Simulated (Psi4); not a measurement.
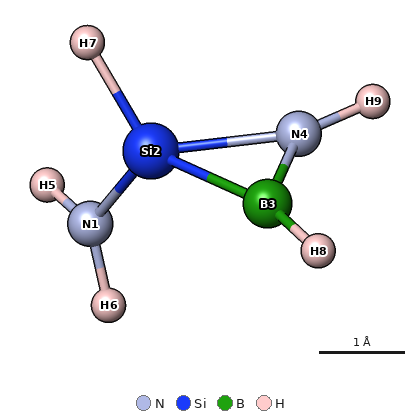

Fig. 1: The structure as given in the input (ball-and-stick view, seen at a tilt; atoms are numbered from 1 in the order of the input). Bond lengths as drawn: B–H 1.19 Å, B–N 1.39 Å, B–Si 1.91 Å, H–N 1.01 Å, H–Si 1.48 Å and N–Si 1.70 to 1.75 Å.

Energy and gradient calculation, with input and output: BSiN2H5 (charge +1)

- system: BSiN2H5, charge +1, multiplicity 2
- method: HF/3-21G, UHF (Psi4 1.11)

The run did not end well. The geometry is that of the parent species in another charge or spin state. The geometry comes from this level: PBE0-D4/def2-TZVP.

Input (job.py):
```python
import psi4

psi4.set_memory('2200 MB')
psi4.set_num_threads(1)
psi4.set_output_file('bh5n2si.out', False)

geom = psi4.geometry("""
1 2
N     -0.637800     1.588100     0.218200
Si     0.258900     0.175500     0.530500
B     -0.233900    -1.625800     0.110200
N      0.650500    -0.971600    -0.738400
H     -0.221300     2.503300     0.212900
H     -1.561800     1.577300    -0.177300
H      1.441200     0.620900     1.305200
H     -0.741300    -2.702400     0.114400
H      1.134000    -1.211600    -1.592900
units angstrom
symmetry c1
""")

psi4.set_options({
    'basis': '3-21G',
    'reference': 'uhf',
    'puream': True,
    'e_convergence': 1e-09,
    'd_convergence': 1e-06,
    'scf_type': 'pk',
    'maxiter': 150,
    'level_shift': 0.3,
    'level_shift_cutoff': 1e-09,
})

result, w = psi4.gradient("hf", return_wfn=True)
psi4.oeprop(w, "WIBERG_LOWDIN_INDICES", "MAYER_INDICES", "DIPOLE")
print('gradient / Eh bohr^-1')
print(result.np.round(6))
print(f'energy = {w.energy():.10f} Eh')
for k, v in sorted(psi4.core.scalar_variables().items()):
    print(f'{k:45s} {v:18.10f}')
```

Launch command:
```bash
python job.py
```

What the program printed:
```
Psi4 1.11 release

gradient() will perform analytic gradient computation.

   => Loading Basis Set <=

    Name: 3-21G
    Role: ORBITAL
    Keyword: BASIS

         ---------------------------------------------------------
                                   SCF
                              UHF Reference
                        1 Threads,   2098 MiB Core
         ---------------------------------------------------------

  ==> Geometry <==

    Molecular point group: c1
    Full point group: C1

    Geometry (in Angstrom), charge = 1, multiplicity = 2:

       Center              X                  Y                   Z               Mass
    ------------   -----------------  -----------------  -----------------  -----------------
         N           -0.705786727519     1.637556424764     0.098366208307    14.003074004430
         SI           0.190913272481     0.224956424764     0.410666208307    27.976926534650
         B           -0.301886727519    -1.576343575236    -0.009633791693    11.009305360000
         N            0.582513272481    -0.922143575236    -0.858233791693    14.003074004430
         H           -0.289286727519     2.552756424764     0.093066208307     1.007825032230
         H           -1.629786727519     1.626756424764    -0.297133791693     1.007825032230
         H            1.373213272481     0.670356424764     1.185366208307     1.007825032230
         H           -0.809286727519    -2.652943575236    -0.005433791693     1.007825032230
         H            1.066013272481    -1.162143575236    -1.712733791693     1.007825032230

  Running in c1 symmetry.

  Rotational constants: A =      0.54307  B =      0.14094  C =      0.13840 [cm^-1]
  Rotational constants: A =  16280.91103  B =   4225.29414  C =   4148.98769 [MHz]
  Nuclear repulsion =  149.962674332369971

  Charge       = 1
  Multiplicity = 2
  Electrons    = 37
  Nalpha       = 19
  Nbeta        = 18

  ==> Algorithm <==

  SCF Algorithm Type is PK.
  DIIS enabled.
  MOM disabled.
  Fractional occupation disabled.
  Guess Type is SAD.
  Energy threshold   = 1.00e-09
  Density threshold  = 1.00e-06
  Integral threshold = 1.00e-12

  ==> Primary Basis <==

  Basis Set: 3-21G
    Blend: 3-21G
    Number of shells: 32
    Number of basis functions: 50
    Number of Cartesian functions: 50
    Spherical Harmonics?: true
    Max angular momentum: 1

  ==> Integral Setup <==

  Using in-core PK algorithm.
   Calculation information:
      Number of atoms:                   9
      Number of AO shells:              32
      Number of primitives:             57
      Number of atomic orbitals:        50
      Number of basis functions:        50

      Integral cutoff                 1.00e-12
      Number of threads:                 1

  Performing in-core PK
  Using 1626900 doubles for integral storage.
  We computed 123506 shell quartets total.
  Whereas there are 139656 unique shell quartets.

  ==> DiskJK: Disk-Based J/K Matrices <==

    J tasked:                  Yes
    K tasked:                  Yes
    wK tasked:                  No
    Memory [MiB]:             1573
    Schwarz Cutoff:          1E-12

  Minimum eigenvalue in the overlap matrix is 1.1079918159E-02.
  Reciprocal condition number of the overlap matrix is 2.6024394853E-03.
    Using symmetric orthogonalization.

  ==> Pre-Iterations <==

  SCF Guess: Superposition of Atomic Densities via on-the-fly atomic UHF (no occupation information).

   -------------------------
    Irrep   Nso     Nmo
   -------------------------
     A         50      50
   -------------------------
    Total      50      50
   -------------------------

  ==> Iterations <==

                        Total Energy        Delta E     RMS |[F,P]|

   @UHF iter SAD:  -422.39675800442961   -4.22397e+02   0.00000e+00
   @UHF iter   1:  -422.77685196457389   -3.80094e-01   7.60032e-03 DIIS/ADIIS/SHIFT
   @UHF iter   2:  -422.84220323443839   -6.53513e-02   2.62299e-03 DIIS/ADIIS/SHIFT
   @UHF iter   3:  -422.85083963193637   -8.63640e-03   7.00268e-04 DIIS/ADIIS/SHIFT
   @UHF iter   4:  -422.85235480980566   -1.51518e-03   2.83462e-04 DIIS/ADIIS/SHIFT
   @UHF iter   5:  -422.85270728613773   -3.52476e-04   1.64062e-04 DIIS/ADIIS/SHIFT
   @UHF iter   6:  -422.85286106457903   -1.53778e-04   9.51710e-05 DIIS/SHIFT
   @UHF iter   7:  -422.85293304843515   -7.19839e-05   6.27577e-05 DIIS/SHIFT
   @UHF iter   8:  -422.85297675817924   -4.37097e-05   4.73449e-05 DIIS/SHIFT
   @UHF iter   9:  -422.85301289469862   -3.61365e-05   3.87280e-05 DIIS/SHIFT
[... 131 lines of further cycles ...]
   @UHF iter 141:  -422.85320341126129    6.25877e-07   1.26214e-05 DIIS/SHIFT
   @UHF iter 142:  -422.85320177683280    1.63443e-06   1.97395e-05 DIIS/SHIFT
   @UHF iter 143:  -422.85319849851010    3.27832e-06   3.05832e-05 DIIS/SHIFT
   @UHF iter 144:  -422.85319887324385   -3.74734e-07   1.77435e-05 DIIS/SHIFT
   @UHF iter 145:  -422.85315886748555    4.00058e-05   1.26667e-04 DIIS/ADIIS/SHIFT
   @UHF iter 146:  -422.85319122780578   -3.23603e-05   6.27968e-05 DIIS/SHIFT
   @UHF iter 147:  -422.85319815978045   -6.93197e-06   3.73980e-05 DIIS/SHIFT
   @UHF iter 148:  -422.85320051354120   -2.35376e-06   7.41491e-05 DIIS/SHIFT
   @UHF iter 149:  -422.85321062292860   -1.01094e-05   2.60963e-05 DIIS/SHIFT
   @UHF iter 150:  -422.85321056534985    5.75787e-08   1.30121e-05 DIIS/SHIFT

PsiException: Could not converge SCF iterations in 150 iterations.

  Failed to converge.
```

Standard output:
```
psi4.driver.p4util.exceptions.SCFConvergenceError: Could not converge SCF iterations in 150 iterations.
```

Outcome:

- outcome: not converged
- hardware: 1 thread of Intel Xeon (Granite Rapids), 32 GiB of memory available, shared host
- wall time: 2.3 s
- peak memory: 0.19 GiB

What went wrong:

The run did not converge: “psi4.driver.p4util.exceptions.SCFConvergenceError: Could not converge SCF iterations in 150 iterations.” Its last values are not results. Further notes kept with the run: occupations held by overlap or a lasting level shift; may not be the lowest state.
